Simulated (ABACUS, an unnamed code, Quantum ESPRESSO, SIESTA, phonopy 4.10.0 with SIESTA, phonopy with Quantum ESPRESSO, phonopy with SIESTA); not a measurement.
# BaV3 (Pm-3m): modes at Γ in several programs, part 2 of 2

Aim: the zone-centre modes of BaV3 (Pm-3m) from the forces on displaced atoms, in more than one program.

Quantum ESPRESSO 7.5; DFT LDA, scalar-relativistic, plane waves, PseudoDojo norm-conserving pseudopotentials (first level; the others are named where they enter).

So far. Step 5 (From forces to phonons, Quantum ESPRESSO LDA): The lowest optical mode at Γ is imaginary, 186i cm⁻¹. Step 6 (Forces on displaced atoms, SIESTA LDA SZP): The largest force components lie between 0.100 and 0.24 eV/Å.

The structure was built from a prototype and need not be the compound's stable phase.

## (7) Force constants by phonopy, SIESTA LDA SZP

Level of this step: DFT LDA, numerical atomic orbitals (SZP), PseudoDojo norm-conserving pseudopotentials converted to PSML (phonopy 4.10.0 with SIESTA).

Contents of phonons.py:

```python
import numpy as np
import phonopy

ph = phonopy.load('phonopy_disp.yaml', produce_fc=False, is_nac=False)
f = np.load('forces.npy')
ph.forces = f - f.mean(axis=1, keepdims=True)
ph.produce_force_constants()
ph.symmetrize_force_constants()
ph.run_qpoints([[0, 0, 0]])
print('THz', np.round(ph.qpoints.frequencies[0], 3))
ph.set_irreps([0, 0, 0], degeneracy_tolerance=0.05)
ph.show_irreps()
```

Launch:

```bash
$ python phonons.py
```

Log:

```text
THz [-5.342 -5.342 -5.342 -0.    -0.     0.     4.24   4.24   4.24   5.72
  5.72   5.72 ]

-------------------------------
  Irreducible representations
-------------------------------
q-point: [0. 0. 0.]
Point group: m-3m
Point group at q-point: m-3m

Original rotation matrices:

     1         2         3         4         5         6
 --------  --------  --------  --------  --------  --------
  1  0  0  -1  0  0   0 -1  0   0  1  0  -1  0  0   1  0  0
  0  1  0   0 -1  0   1  0  0  -1  0  0   0 -1  0   0  1  0
  0  0  1   0  0 -1   0  0  1   0  0 -1   0  0  1   0  0 -1

     7         8         9        10        11        12
 --------  --------  --------  --------  --------  --------
  0  1  0   0 -1  0   1  0  0  -1  0  0   0 -1  0   0  1  0
 -1  0  0   1  0  0   0 -1  0   0  1  0  -1  0  0   1  0  0
  0  0  1   0  0 -1   0  0 -1   0  0  1   0  0 -1   0  0  1

    13        14        15        16        17        18
 --------  --------  --------  --------  --------  --------
 -1  0  0   1  0  0   0  1  0   0 -1  0   0  0  1   0  0 -1
  0  1  0   0 -1  0   1  0  0  -1  0  0   1  0  0  -1  0  0
  0  0 -1   0  0  1   0  0 -1   0  0  1   0  1  0   0 -1  0

    19        20        21        22        23        24
 --------  --------  --------  --------  --------  --------
  0  0  1   0  0 -1   0  0  1   0  0 -1   0  0  1   0  0 -1
  0 -1  0   0  1  0  -1  0  0   1  0  0   0  1  0   0 -1  0
  1  0  0  -1  0  0   0 -1  0   0  1  0  -1  0  0   1  0  0

    25        26        27        28        29        30
 --------  --------  --------  --------  --------  --------
  0  0 -1   0  0  1   0  0 -1   0  0  1   0  0 -1   0  0  1
  1  0  0  -1  0  0   0 -1  0   0  1  0  -1  0  0   1  0  0
  0 -1  0   0  1  0  -1  0  0   1  0  0   0  1  0   0 -1  0

    31        32        33        34        35        36
 --------  --------  --------  --------  --------  --------
  0  0 -1   0  0  1   0  1  0   0 -1  0   1  0  0  -1  0  0
[...]
37        38        39        40        41        42
 --------  --------  --------  --------  --------  --------
[...]
43        44        45        46        47        48
 --------  --------  --------  --------  --------  --------
[...]
Transformation matrix:

 1.000  0.000  0.000
 0.000  1.000  0.000
 0.000  0.000  1.000

Rotation matrices after transformation matrix:

     E         i        C4        S4       C4^2       sgh
 --------  --------  --------  --------  --------  --------
[...]
C4        S4       C4^2       sgh       C2        sgd
 --------  --------  --------  --------  --------  --------
[...]
C4^2       sgh       C2        sgd       C3        S6
 --------  --------  --------  --------  --------  --------
[...]
C2        sgd       C3        S6        C4        S4
 --------  --------  --------  --------  --------  --------
[...]
C3        S6        C2        sgd       C3        S6
 --------  --------  --------  --------  --------  --------
[...]
C4        S4        C3        S6        C4        S4
 --------  --------  --------  --------  --------  --------
[...]
0  1  0   0 -1  0   0  0  1   0  0 -1   0  0  1   0  0 -1
  1  0  0  -1  0  0   1  0  0  -1  0  0   0 -1  0   0  1  0

    C3        S6        C2        sgd       C3        S6
 --------  --------  --------  --------  --------  --------
  0 -1  0   0  1  0  -1  0  0   1  0  0   0 -1  0   0  1  0
  0  0  1   0  0 -1   0  0  1   0  0 -1   0  0 -1   0  0  1
 -1  0  0   1  0  0   0  1  0   0 -1  0   1  0  0  -1  0  0

    C2        sgd       C3        S6        C4        S4
 --------  --------  --------  --------  --------  --------
 -1  0  0   1  0  0   0  1  0   0 -1  0   1  0  0  -1  0  0
  0  0 -1   0  0  1   0  0 -1   0  0  1   0  0 -1   0  0  1
  0 -1  0   0  1  0  -1  0  0   1  0  0   0  1  0   0 -1  0

Character table:

  1 (  -5.342): T1u
    ( 3,   0.0) ( 3, 180.0) ( 1,   0.0) ( 1, 180.0) ( 1, 180.0) ( 1,   0.0)
    ( 1,   0.0) ( 1, 180.0) ( 1, 180.0) ( 1,   0.0) ( 1, 180.0) ( 1,   0.0)
    ( 1, 180.0) ( 1,   0.0) ( 1, 180.0) ( 1,   0.0) ( 0,   0.0) ( 0,   0.0)
    ( 1, 180.0) ( 1,   0.0) ( 0,   0.0) ( 0,   0.0) ( 1,   0.0) ( 1, 180.0)
    ( 0,   0.0) ( 0,   0.0) ( 1, 180.0) ( 1,   0.0) ( 0,   0.0) ( 0,   0.0)
    ( 1,   0.0) ( 1, 180.0) ( 0,   0.0) ( 0,   0.0) ( 1,   0.0) ( 1, 180.0)
    ( 0,   0.0) ( 0,   0.0) ( 1, 180.0) ( 1,   0.0) ( 0,   0.0) ( 0,   0.0)
    ( 1, 180.0) ( 1,   0.0) ( 0,   0.0) ( 0,   0.0) ( 1,   0.0) ( 1, 180.0)

  4 (  -0.000): T1u
    ( 3,   0.0) ( 3, 180.0) ( 1,   0.0) ( 1, 180.0) ( 1, 180.0) ( 1,   0.0)
    ( 1,   0.0) ( 1, 180.0) ( 1, 180.0) ( 1,   0.0) ( 1, 180.0) ( 1,   0.0)
    ( 1, 180.0) ( 1,   0.0) ( 1, 180.0) ( 1,   0.0) ( 0,   0.0) ( 0,   0.0)
    ( 1, 180.0) ( 1,   0.0) ( 0,   0.0) ( 0,   0.0) ( 1,   0.0) ( 1, 180.0)
    ( 0,   0.0) ( 0,   0.0) ( 1, 180.0) ( 1,   0.0) ( 0,   0.0) ( 0,   0.0)
    ( 1,   0.0) ( 1, 180.0) ( 0,   0.0) ( 0,   0.0) ( 1,   0.0) ( 1, 180.0)
    ( 0,   0.0) ( 0,   0.0) ( 1, 180.0) ( 1,   0.0) ( 0,   0.0) ( 0,   0.0)
    ( 1, 180.0) ( 1,   0.0) ( 0,   0.0) ( 0,   0.0) ( 1,   0.0) ( 1, 180.0)

  7 (   4.240): T2u
[...]
10 (   5.720): T1u
    ( 3,   0.0) ( 3, 180.0) ( 1,   0.0) ( 1, 180.0) ( 1, 180.0) ( 1,   0.0)
    ( 1,   0.0) ( 1, 180.0) ( 1, 180.0) ( 1,   0.0) ( 1, 180.0) ( 1,   0.0)
    ( 1, 180.0) ( 1,   0.0) ( 1, 180.0) ( 1,   0.0) ( 0,   0.0) ( 0,   0.0)
    ( 1, 180.0) ( 1,   0.0) ( 0,   0.0) ( 0,   0.0) ( 1,   0.0) ( 1, 180.0)
    ( 0,   0.0) ( 0,   0.0) ( 1, 180.0) ( 1,   0.0) ( 0,   0.0) ( 0,   0.0)
    ( 1,   0.0) ( 1, 180.0) ( 0,   0.0) ( 0,   0.0) ( 1,   0.0) ( 1, 180.0)
    ( 0,   0.0) ( 0,   0.0) ( 1, 180.0) ( 1,   0.0) ( 0,   0.0) ( 0,   0.0)
    ( 1, 180.0) ( 1,   0.0) ( 0,   0.0) ( 0,   0.0) ( 1,   0.0) ( 1, 180.0)
```

Numbers from this step:

- highest optical zone-centre mode (no LO-TO term): 190.8 cm⁻¹
- lowest optical zone-centre mode: -178.2 cm⁻¹

No LO-TO term; unit eigenvectors of the mass-weighted matrix. The modes at Γ (shares of kinetic energy by element, %) (negative means imaginary):

```
mode  frequency (cm⁻¹)  symmetry  Ba %  V %
   1            -178.2       T1u     5   95
   2            -178.2       T1u     5   95
   3            -178.2       T1u     5   95
   4               0.0       T1u    47   53
   5               0.0       T1u    47   53
   6               0.0       T1u    47   53
   7             141.4       T2u     0  100
   8             141.4       T2u     0  100
   9             141.4       T2u     0  100
  10             190.8       T1u    48   52
  11             190.8       T1u    48   52
  12             190.8       T1u    48   52
```

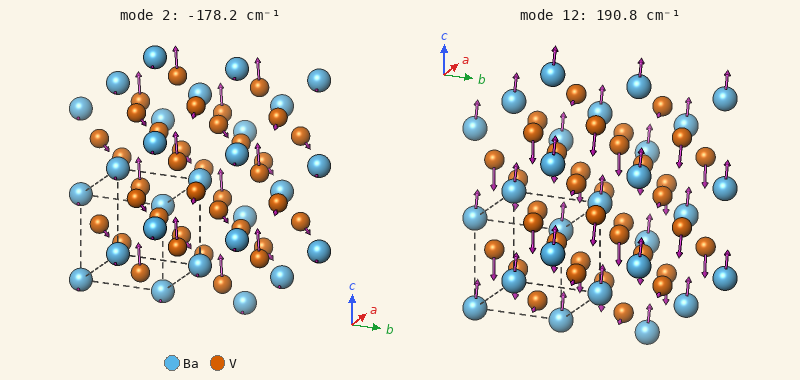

Displacement patterns of modes 2 and 12 at Γ; arrows are exaggerated. 2×2×2 cells are drawn. Some periodic images of atoms are drawn too.

The highest optical mode goes from 115 cm⁻¹ in the first level to 191 cm⁻¹ in the same cell.

## (8) The two compared: Quantum ESPRESSO LDA PseudoDojo 76 and SIESTA LDA SZP

Both runs label their modes, so like is set beside like.

Worked out from the results:

```
root-mean-square difference : 107.3 cm⁻¹
largest difference          : 169.4 cm⁻¹
```

Optical modes, paired by symmetry label. Frequencies side by side, by row:

```csv
q (reciprocal lattice),mode,Quantum ESPRESSO LDA PseudoDojo 76 (cm⁻¹),SIESTA LDA SZP (cm⁻¹)
0 0 0,1,-185.8,-178.2
0 0 0,2,-185.8,-178.2
0 0 0,3,-185.8,-178.2
0 0 0,4,-27.95,141.4
0 0 0,5,-27.95,141.4
0 0 0,6,-27.95,141.4
0 0 0,10,114.8,190.8
0 0 0,11,114.8,190.8
0 0 0,12,114.8,190.8
```

The largest difference on the solved modes is 169.4 cm⁻¹, 91 % of the first level's largest frequency in size, on a mode that goes from 28i to 141 cm⁻¹.

## (9) All levels side by side

Results are set side by side.

Optical modes at the zone centre, no LO-TO term. Levels:

| level | volume (Å³/atom) | highest (cm⁻¹) | median (cm⁻¹) | lowest optical (cm⁻¹) | imaginary modes |
| --- | --- | --- | --- | --- | --- |
| Quantum ESPRESSO LDA PseudoDojo 76 | 24.98 | 114.8 | -27.9 | -185.8 | 6 |
| SIESTA LDA SZP | 24.98 | 190.8 | 141.4 | -178.2 | 3 |

The highest mode spans 114.8 to 190.8 cm⁻¹ over the rows.

## (10) Results

| Property | Result |
| --- | --- |
| highest and lowest optical mode, Quantum ESPRESSO LDA PseudoDojo 76 | 115 and -186 cm⁻¹ |
| highest and lowest optical mode, SIESTA LDA SZP | 191 and -178 cm⁻¹ |
| highest optical zone-centre mode (no LO-TO term) (first level) | 114.8 cm⁻¹ |

In words: With Quantum ESPRESSO LDA the optical modes of BaV3 at the zone centre run from 186i to 115 cm⁻¹, so the structure is a saddle point at this level. In the first level's cell, SIESTA LDA SZP misses Quantum ESPRESSO LDA PseudoDojo 76 by 58 % of its largest frequency in size (root mean square). Imaginary modes count as negative numbers here; near zero a small change of the force constants moves a frequency far, so these shares overstate differences in soft modes and another measure could rank the levels otherwise. No phonons were obtained from ABACUS LDA. Every level has imaginary modes at the zone centre, so this structure is a saddle point. These are harmonic frequencies in the cell as listed, which was not relaxed: anharmonic shifts and linewidths are left out, and soft modes can hang on that cell. Spin-orbit coupling is left out, which can matter for the heavy elements here. In a metal the frequencies hang on the k mesh and the smearing, most of all near Kohn anomalies. The runs are without spin polarisation, although the cell has an odd electron count or an open d or f shell, so a magnetic state was not tested. The unnamed code's run uses PAW files made for PBE under another functional. The structure is a hypothetical one, built on a prototype. The electrons are smeared by 0.1 eV in the forces, which acts like an electron temperature; in a metal or semimetal, modes can move by several per cent with it and with the k mesh.

Measured cost of this study's runs, whether or not they are used above (LDA, BaV3, 4 atoms), all on 4 threads of Intel Xeon Platinum 8488C (Sapphire Rapids), shared host:

| program | run | k-mesh | cutoff | basis | supercell | wall time |
| --- | --- | --- | --- | --- | --- | --- |
| unnamed code | SCF | 4×4×4 | 420 eV | – | – | 0.65 s |

[Host names and launcher messages were left out of these logs when they were recorded.]

[Logs are printed without paths, hosts, clocks, repeated set-up lines and the standing remarks that a program may print on its own settings, such as how far it seeks lower states.]

[Hosts, paths, dates, database ids (printed as entryN), source tags and the programs' standing remarks are cut or masked in the printed files.]
